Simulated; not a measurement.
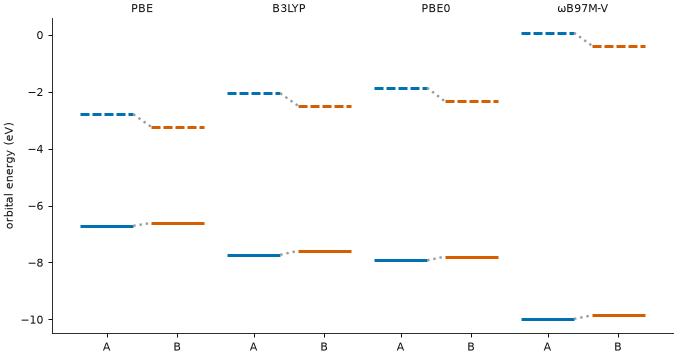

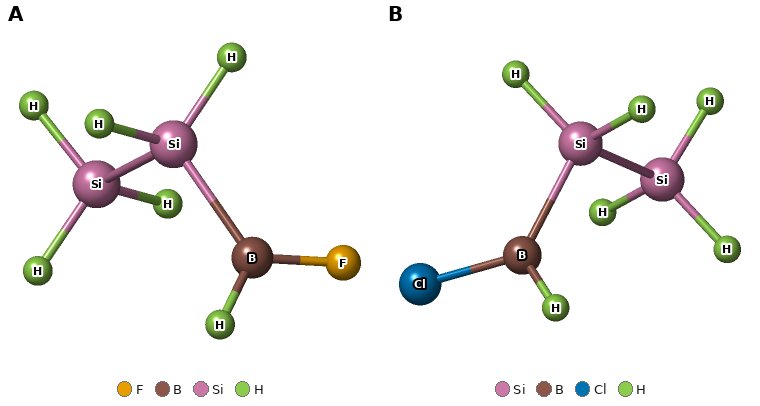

One change: A, BSi₂H₆F (SMILES FB[SiH2][SiH3]), becomes B, BSi₂H₆Cl (SMILES [SiH3][SiH2]BCl). F on B is replaced by Cl. HOMO (solid) and LUMO (dashed) computed in def2-TZVPP at PBE0-D4/def2-TZVP geometries, both minima by their frequencies, gas phase. Empty levels above zero depend strongly on the basis.

Q: What does the change do to HOMO and LUMO?

A: PBE: the HOMO rises by 0.10 eV, the LUMO falls by 0.43 eV, and the separation goes from 3.92 to 3.39 eV. B3LYP: the HOMO rises by 0.14 eV, the LUMO falls by 0.43 eV, and the separation goes from 5.68 to 5.10 eV. PBE0: the HOMO rises by 0.13 eV, the LUMO falls by 0.47 eV, and the separation goes from 6.07 to 5.46 eV. ωB97M-V: the HOMO rises by 0.13 eV, the LUMO falls by 0.45 eV, and the separation goes from 10.06 to 9.48 eV.

Q: Do the functionals agree on the effect?

A: They agree on the direction for both levels; the HOMO shift lies between 0.10 and 0.14 eV and the LUMO shift between −0.47 and −0.43 eV, while the separations themselves differ by up to 6.1 eV between functionals.

Known limits of this run: one conformer of each flexible molecule.
